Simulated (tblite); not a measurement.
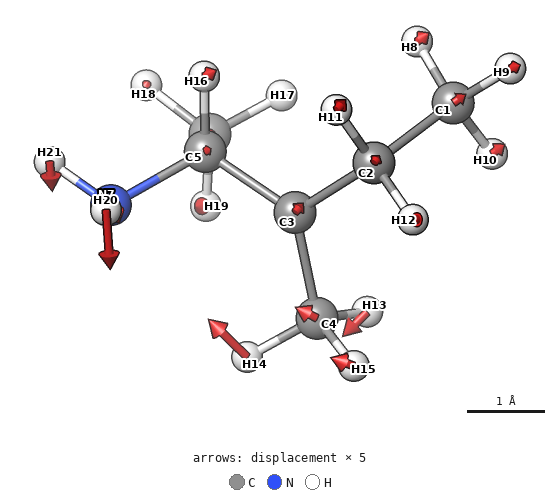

This is a relaxation of C₆H₁₄N (multiplicity 2). The starting structure is drawn; red arrows show the displacements, 5 times their true length. The two geometries are superimposed by the best rigid fit.

The picture is a ball-and-stick view, seen at a tilt.

Computed with GFN2-xTB geometry optimisation, gas phase (tblite 0.8.0). 

Q: Atoms of which element are displaced furthest, and by how much?

A: Hydrogen: up to 0.17 Å, against 0.07 Å for nitrogen.

Q: Describe the change and its energy.

A: The largest move after the best rigid fit is that of an H atom, 0.17 Å. Largest moves by element: H 0.17 Å, N 0.07 Å, C 0.07 Å. Near-neighbour distances that change, for instance: C–C 1.511 → 1.483 Å, C–C 1.519 → 1.538 Å, C–H 1.103 → 1.086 Å, C–H 1.094 → 1.107 Å. Bond angles that change, for instance: N–C–H 108.1° → 112.0°, C–C–H 112.8° → 109.5°, C–C–N 110.0° → 107.3°. The energy falls by 8.85 kJ/mol in 52 geometry steps.

Cost: the GFN2-xTB geometry optimisation behind this (21 atoms in its input) took 0.3 s (wall time) on one thread of Arm Neoverse V1, with a peak memory of 0.17 GiB. The host was shared with other jobs.
